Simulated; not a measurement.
# Zone-centre vibrations of CdF₂

CdF₂ in the trigonal space group P3̄m1, a = 3.541 Å and c = 4.253 Å. The modes were computed with PBE+d3bjatm by linear response (a plane-wave cutoff of 420 eV and 9 × 9 × 6 k-points), at the computed lattice constants. Each line is drawn with a width of 6 cm⁻¹, chosen for the plot; the lines are those of transverse modes, and the longitudinal ones of polar modes lie higher.

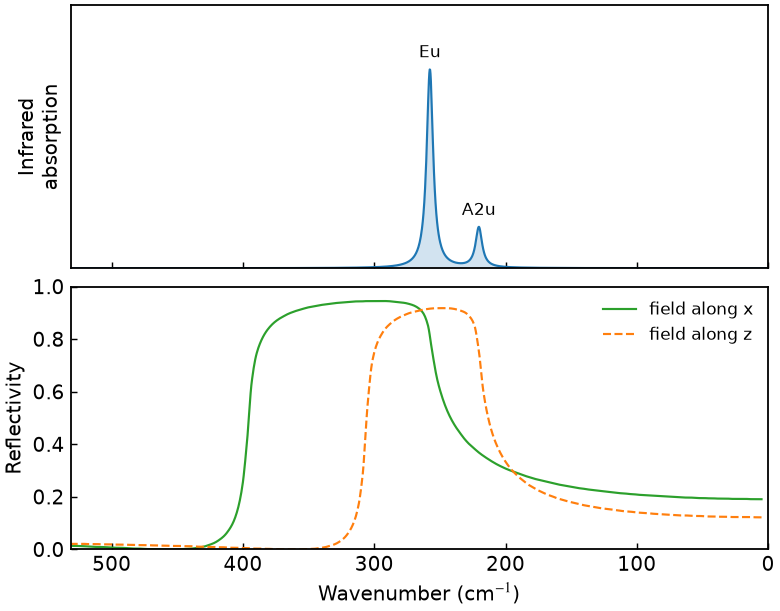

Of the 9 modes at the zone centre three are acoustic. The other 6 lie at four frequencies. The strongest infrared line is the Eu one at 257.6 cm⁻¹. With the field along x more than 80 % of the light is reflected from about 255 to 385 cm⁻¹: the reststrahlen band. The reflectivity treats each mode as an oscillator whose damping is assumed to be 2 % of its frequency.

| frequency (cm⁻¹) | modes | symmetry | infrared (strongest = 100) |
| --- | --- | --- | --- |
| 220.3 | 1 | A2u | 20 |
| 243.3 | 2 | Eg | 0 |
| 257.6 | 2 | Eu | 100 |
| 300.7 | 1 | A1g | 0 |

This is a hypothetical crystal: its structure was drawn up for calculations, not measured.

Measured cost: 53 s on 2 threads of Arm Neoverse V2, shared host (DFPT phonons, PBE+D3, CdF2, 3 atoms, k-mesh 9×9×6, cutoff 420 eV).
